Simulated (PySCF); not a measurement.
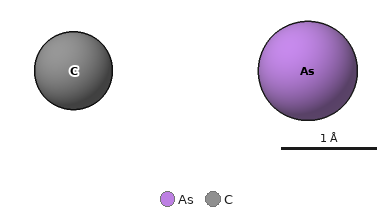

Figure 1. The structure as given in the input (ball-and-stick view, seen on its broad side).

Geometry relaxation of CAs (charge +1) (part 1 of 2)

- system: CAs, charge +1, multiplicity 3
- method: UHF/minao, optimize (PySCF 2.14.0)

**The input**
```python
from pyscf import gto, scf
from pyscf.geomopt.geometric_solver import optimize

mol = gto.M(
    atom='As 0 0 0; C 0 0 2.481',
    basis='minao',
    charge=1,
    spin=2,
    symmetry=True,
    verbose=4,
)
mf = scf.UHF(mol)
mf = mf.newton()
mf.kernel()
mol_eq = optimize(mf, maxsteps=30)
print('optimised geometry (angstrom)')
print(mol_eq.tostring('raw'))
print('orbital energies (hartree):', [e[max(0, n-3):n+3].round(4) for e, n in zip(mf.mo_energy, mol.nelec)])
```

Machine: 1 CPU thread, shared host.

Run as:
```bash
python input.py
```

**What the program printed**
```
PySCF version 2.14.0

[INPUT] verbose = 4
[INPUT] num. atoms = 2
[INPUT] num. electrons = 38
[INPUT] charge = 1
[INPUT] spin (= nelec alpha-beta = 2S) = 2
[INPUT] symmetry True subgroup None
[INPUT] Mole.unit = angstrom
[INPUT] Symbol           X                Y                Z      unit          X                Y                Z       unit  Magmom
[INPUT]  1 As     0.000000000000   0.000000000000   0.000000000000 AA    0.000000000000   0.000000000000   0.000000000000 Bohr   0.0
[INPUT]  2 C      0.000000000000   0.000000000000   2.481000000000 AA    0.000000000000   0.000000000000   4.688410515046 Bohr   0.0

nuclear repulsion = 42.2317967602418
point group symmetry = Coov
symmetry origin: [0.         0.         0.72129393]
symmetry axis x: [1. 0. 0.]
symmetry axis y: [0. 1. 0.]
symmetry axis z: [0. 0. 1.]
num. orbitals of irrep A1 = 11
num. orbitals of irrep E1x = 5
num. orbitals of irrep E1y = 5
num. orbitals of irrep E2x = 1
num. orbitals of irrep E2y = 1
number of shells = 5
number of NR pGTOs = 124
number of NR cGTOs = 23
basis = minao
ecp = {}
Freeze 0 electrons in irreps []
    38 free electrons in irreps A1 E1x E1y E2x E2y

******** <class 'pyscf.soscf.newton_ah.SecondOrderSymAdaptedUHF'> ********
method = SecondOrderSymAdaptedUHF
initial guess = minao
damping factor = 0
level_shift factor = 0
DIIS = <class 'pyscf.scf.diis.CDIIS'>
diis_start_cycle = 1
diis_space = 8
diis_damp = 0
SCF conv_tol = 1e-09
SCF conv_tol_grad = None
SCF max_cycles = 50
direct_scf = True
direct_scf_tol = 1e-13
number electrons alpha = 20  beta = 18
******** <class 'pyscf.scf.uhf_symm.SymAdaptedUHF'> Newton solver flags ********
SCF tol = 1e-09
conv_tol_grad = None
max. SCF cycles = 50
direct_scf = True
direct_scf_tol = 1e-13
max_cycle_inner = 12
max_stepsize = 0.05
ah_start_tol = 1e+09
ah_level_shift = 0
ah_conv_tol = 1e-12
ah_lindep = 1e-14
ah_start_cycle = 1
ah_max_cycle = 40
ah_grad_trust_region = 2.5
kf_interval = 4
kf_trust_region = 5
canonicalization = True
Set conv_tol_grad to 3.16228e-05
alpha HOMO (E1x) = -0.176686500194167  LUMO (E1x) = -0.0455389961837865
beta  HOMO (A1) = -0.203009270160469  LUMO (E1x) = -0.176686500194167

WARN: HOMO -0.176686500194167 >= LUMO -0.176686500194167

WARN: alpha-E1x HOMO -0.176686500194167 > system LUMO -0.176686500194167

WARN: alpha-E1y HOMO -0.176686500194167 > system LUMO -0.176686500194167

WARN: beta-E1x LUMO -0.176686500194167 < system HOMO -0.176686500194167

WARN: beta-E1y LUMO -0.176686500194167 < system HOMO -0.176686500194167

Initial guess E= -2271.41528697374  |g|= 0.239019
macro= 0  E= -2271.53899827057  delta_E= -0.123711  |g|= 0.0780627  4 KF 19 JK
macro= 1  E= -2271.54214453953  delta_E= -0.00314627  |g|= 0.0234238  2 KF 7 JK
macro= 2  E= -2271.54226513385  delta_E= -0.000120594  |g|= 0.000803583  2 KF 9 JK
macro= 3  E= -2271.54226515108  delta_E= -1.72322e-08  |g|= 4.65027e-05  1 KF 6 JK
macro= 4  E= -2271.54226515108  delta_E= 1.36424e-12  |g|= 2.48856e-06  1 KF 2 JK
Canonicalize SCF orbitals
macro X = 5  E=-2271.54226515108  |g|= 2.48856e-06  total 11 KF 49 JK
converged SCF energy = -2271.54226515108  <S^2> = 2.1364891  2S+1 = 3.0896531
Create scanner for <class 'pyscf.grad.uhf.Gradients'>
Create scanner for <class 'pyscf.soscf.newton_ah.SecondOrderSymAdaptedUHF'>
input.py

Current date and time:

#|     Arguments passed to driver run_optimizer():      |#
customengine              <pyscf.geomopt.geometric_solver.PySCFEngine object>
logIni                    [file]
maxiter                   30
----------------------------------------------------------
Custom engine selected.
Bonds will be generated from interatomic distances less than 1.20 times sum of covalent radii
Creating artificial bond to isolated atom: 1-2
Creating artificial bond to isolated atom: 2-1
6 internal coordinates being used (instead of 6 Cartesians)
Internal coordinate system (atoms numbered from 1):
Distance 1-2
Translation-X 1-2
Translation-Y 1-2
Translation-Z 1-2
Rotation-A 1-2
Rotation-B 1-2
Rotation-C 1-2
<class 'geometric.internal.Distance'> : 1
<class 'geometric.internal.TranslationX'> : 1
<class 'geometric.internal.TranslationY'> : 1
<class 'geometric.internal.TranslationZ'> : 1
<class 'geometric.internal.RotationA'> : 1
<class 'geometric.internal.RotationB'> : 1
<class 'geometric.internal.RotationC'> : 1
> ===== Optimization Info: ====
> Job type: Energy minimization
> Maximum number of optimization cycles: 30
> Initial / maximum trust radius (Angstrom): 0.100 / 0.300
> Convergence Criteria:
> Will converge when all 5 criteria are reached:
>  |Delta-E| < 1.00e-06
>  RMS-Grad  < 3.00e-04
>  Max-Grad  < 4.50e-04
>  RMS-Disp  < 1.20e-03
>  Max-Disp  < 1.80e-03
> === End Optimization Info ===

Geometry optimization cycle 1
Cartesian coordinates (Angstrom)
 Atom        New coordinates             dX        dY        dZ
  As   0.000000   0.000000   0.000000    0.000000  0.000000  0.000000
   C   0.000000   0.000000   2.481000    0.000000  0.000000  0.000000

WARN: Mole.unit (angstrom) is changed to Bohr

New geometry
   1 As     0.000000000000   0.000000000000   0.000000000000 AA    0.000000000000   0.000000000000   0.000000000000 Bohr
   2 C      0.000000000000   0.000000000000   2.481000000000 AA    0.000000000000   0.000000000000   4.688410515046 Bohr
Freeze 0 electrons in irreps []
    38 free electrons in irreps A1 E1x E1y E2x E2y

******** <class 'pyscf.scf.hf.SecondOrderSymAdaptedUHF_Scanner'> ********
method = SecondOrderSymAdaptedUHF_Scanner
initial guess = minao
damping factor = 0
level_shift factor = 0
DIIS = <class 'pyscf.scf.diis.CDIIS'>
diis_start_cycle = 1
diis_space = 8
diis_damp = 0
SCF conv_tol = 1e-09
SCF conv_tol_grad = None
SCF max_cycles = 50
direct_scf = True
direct_scf_tol = 1e-13
number electrons alpha = 20  beta = 18
******** <class 'pyscf.scf.uhf_symm.SymAdaptedUHF'> Newton solver flags ********
SCF tol = 1e-09
conv_tol_grad = None
max. SCF cycles = 50
direct_scf = True
direct_scf_tol = 1e-13
max_cycle_inner = 12
max_stepsize = 0.05
ah_start_tol = 1e+09
ah_level_shift = 0
ah_conv_tol = 1e-12
ah_lindep = 1e-14
ah_start_cycle = 1
ah_max_cycle = 40
ah_grad_trust_region = 2.5
kf_interval = 4
kf_trust_region = 5
canonicalization = True
Set conv_tol_grad to 3.16228e-05
alpha HOMO (E1x) = -0.634749903450375  LUMO (E1x) = -0.262414406577775
beta  HOMO (A1) = -0.704133299975531  LUMO (E1x) = -0.281760277650876
  HOMO = -0.63474990345  LUMO = -0.281760277651  gap/eV = 9.60534
Initial guess E= -2271.54226515109  |g|= 7.53187e-07
macro= 0  E= -2271.54226515109  delta_E= -1.36424e-12  |g|= 7.53187e-07  1 KF 2 JK
Canonicalize SCF orbitals
macro X = 1  E=-2271.54226515109  |g|= 7.53187e-07  total 2 KF 4 JK
converged SCF energy = -2271.54226515109  <S^2> = 2.1364886  2S+1 = 3.0896528

******** <class 'pyscf.grad.rhf.Gradients_Scanner'> for <class 'pyscf.scf.hf.SecondOrderSymAdaptedUHF_Scanner'> ********
unit = Eh/Bohr
--------------- SecondOrderSymAdaptedUHF_Scanner gradients ---------------
         x                y                z
0 As     0.0000000000     0.0000000000    -0.0086657647
1 C     0.0000000000     0.0000000000     0.0086657647
----------------------------------------------
cycle 1: E = -2271.54226515  dE = -2271.54  norm(grad) = 0.0122552
Step    0 : Gradient = 8.666e-03/8.666e-03 (rms/max) Energy = -2271.5422651511
Hessian Eigenvalues: 5.00000e-02 5.00000e-02 5.00000e-02 ... 5.00000e-02 5.00000e-02 1.00000e-01

Geometry optimization cycle 2
Cartesian coordinates (Angstrom)
 Atom        New coordinates             dX        dY        dZ
  As   0.000000   0.000000   0.022929    0.000000  0.000000  0.022929
   C   0.000000   0.000000   2.458071    0.000000  0.000000 -0.022929
New geometry
   1 As     0.000000000000   0.000000000000   0.022928625972 AA    0.000000000000   0.000000000000   0.043328823500 Bohr
   2 C      0.000000000000   0.000000000000   2.458071374028 AA    0.000000000000   0.000000000000   4.645081691545 Bohr
Freeze 0 electrons in irreps []
    38 free electrons in irreps A1 E1x E1y E2x E2y

******** <class 'pyscf.scf.hf.SecondOrderSymAdaptedUHF_Scanner'> ********
method = SecondOrderSymAdaptedUHF_Scanner
initial guess = minao
damping factor = 0
level_shift factor = 0
DIIS = <class 'pyscf.scf.diis.CDIIS'>
diis_start_cycle = 1
diis_space = 8
diis_damp = 0
SCF conv_tol = 1e-09
SCF conv_tol_grad = None
SCF max_cycles = 50
direct_scf = True
direct_scf_tol = 1e-13
number electrons alpha = 20  beta = 18
******** <class 'pyscf.scf.uhf_symm.SymAdaptedUHF'> Newton solver flags ********
SCF tol = 1e-09
conv_tol_grad = None
max. SCF cycles = 50
direct_scf = True
direct_scf_tol = 1e-13
max_cycle_inner = 12
max_stepsize = 0.05
ah_start_tol = 1e+09
ah_level_shift = 0
ah_conv_tol = 1e-12
ah_lindep = 1e-14
ah_start_cycle = 1
ah_max_cycle = 40
ah_grad_trust_region = 2.5
kf_interval = 4
kf_trust_region = 5
canonicalization = True
Set conv_tol_grad to 3.16228e-05
alpha HOMO (E1x) = -0.637170478124403  LUMO (E1x) = -0.264150474925511
beta  HOMO (A1) = -0.703815712352473  LUMO (E1x) = -0.285503643521944
  HOMO = -0.637170478124  LUMO = -0.285503643522  gap/eV = 9.56934
Initial guess E= -2271.54288438186  |g|= 0.00270988
macro= 0  E= -2271.54293407754  delta_E= -4.96957e-05  |g|= 0.000433476  2 KF 10 JK
macro= 1  E= -2271.54293407754  delta_E= -3.18323e-12  |g|= 1.00308e-05  1 KF 2 JK
Canonicalize SCF orbitals
macro X = 2  E=-2271.54293407754  |g|= 1.00308e-05  total 4 KF 15 JK
converged SCF energy = -2271.54293407754  <S^2> = 2.1138703  2S+1 = 3.0749766

******** <class 'pyscf.grad.rhf.Gradients_Scanner'> for <class 'pyscf.scf.hf.SecondOrderSymAdaptedUHF_Scanner'> ********
unit = Eh/Bohr
--------------- SecondOrderSymAdaptedUHF_Scanner gradients ---------------
         x                y                z
0 As     0.0000000000     0.0000000000    -0.0067330332
1 C     0.0000000000     0.0000000000     0.0067330332
----------------------------------------------
cycle 2: E = -2271.54293408  dE = -0.000668926  norm(grad) = 0.00952195
Step    1 : Displace = 2.293e-02/2.293e-02 (rms/max) Trust = 1.000e-01 (=) Grad = 6.733e-03/6.733e-03 (rms/max) E (change) = -2271.5429340775 (-6.689e-04) Quality = 1.782
Hessian Eigenvalues: 2.23031e-02 5.00000e-02 5.00000e-02 ... 5.00000e-02 5.00000e-02 5.00000e-02

Geometry optimization cycle 3
Cartesian coordinates (Angstrom)
 Atom        New coordinates             dX        dY        dZ
  As   0.000000   0.000000   0.102805    0.000000  0.000000  0.079876
   C   0.000000   0.000000   2.378195    0.000000  0.000000 -0.079876
New geometry
   1 As     0.000000000000   0.000000000000   0.102804799296 AA    0.000000000000   0.000000000000   0.194272914961 Bohr
   2 C      0.000000000000   0.000000000000   2.378195200704 AA    0.000000000000   0.000000000000   4.494137600086 Bohr
Freeze 0 electrons in irreps []
    38 free electrons in irreps A1 E1x E1y E2x E2y
```

Run time: the PySCF run behind this (2 atoms in its input) took 17 s on one thread (processor not recorded).
